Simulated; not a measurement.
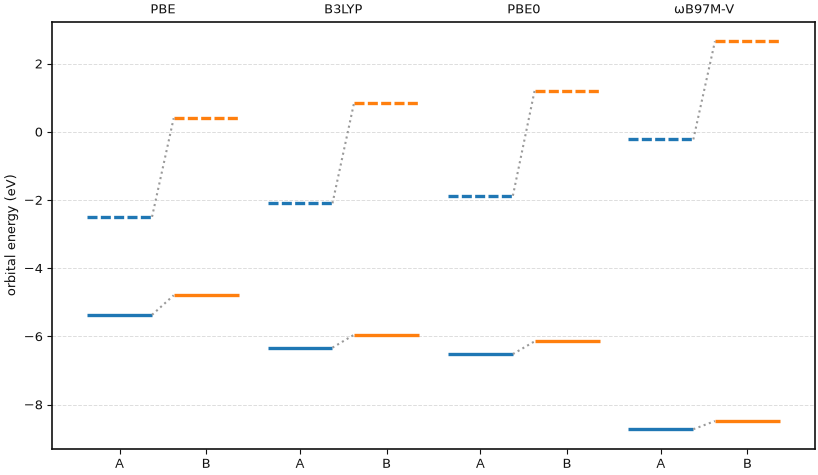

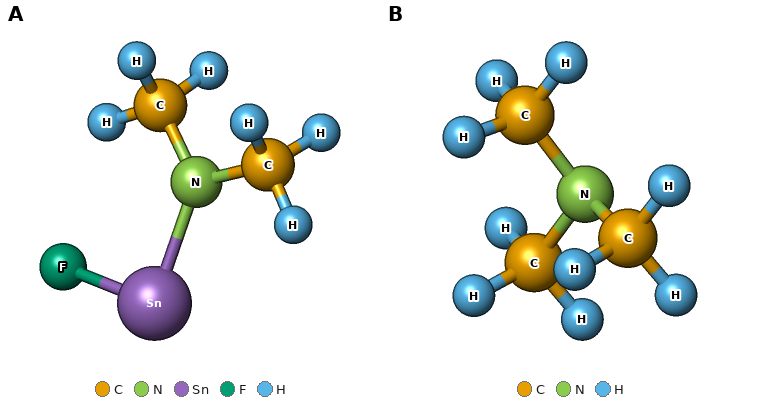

One change: A, C₂H₆FNSn (SMILES C[N](C)[Sn][F]), becomes B, C₃H₉N (SMILES CN(C)C). SnF (bound through Sn) on N is replaced by CH₃. HOMO (solid) and LUMO (dashed) computed in def2-TZVPP at PBE0-D4/def2-TZVP geometries, both minima by their frequencies, gas phase. Empty levels above zero depend strongly on the basis.

**What does the change do to HOMO and LUMO?**

PBE: the HOMO rises by 0.57 eV, the LUMO rises by 2.90 eV, and the separation goes from 2.87 to 5.20 eV. B3LYP: the HOMO rises by 0.38 eV, the LUMO rises by 2.96 eV, and the separation goes from 4.23 to 6.81 eV. PBE0: the HOMO rises by 0.37 eV, the LUMO rises by 3.07 eV, and the separation goes from 4.65 to 7.35 eV. ωB97M-V: the HOMO rises by 0.24 eV, the LUMO rises by 2.88 eV, and the separation goes from 8.50 to 11.14 eV.

**Do the functionals agree on the effect?**

They agree on the direction for both levels; the HOMO shift lies between 0.24 and 0.57 eV and the LUMO shift between 2.88 and 3.07 eV, while the separations themselves differ by up to 5.9 eV between functionals.

Note: core potentials past krypton; spin-orbit coupling is left out, and with Sn it can shift these values; one conformer of each flexible molecule.
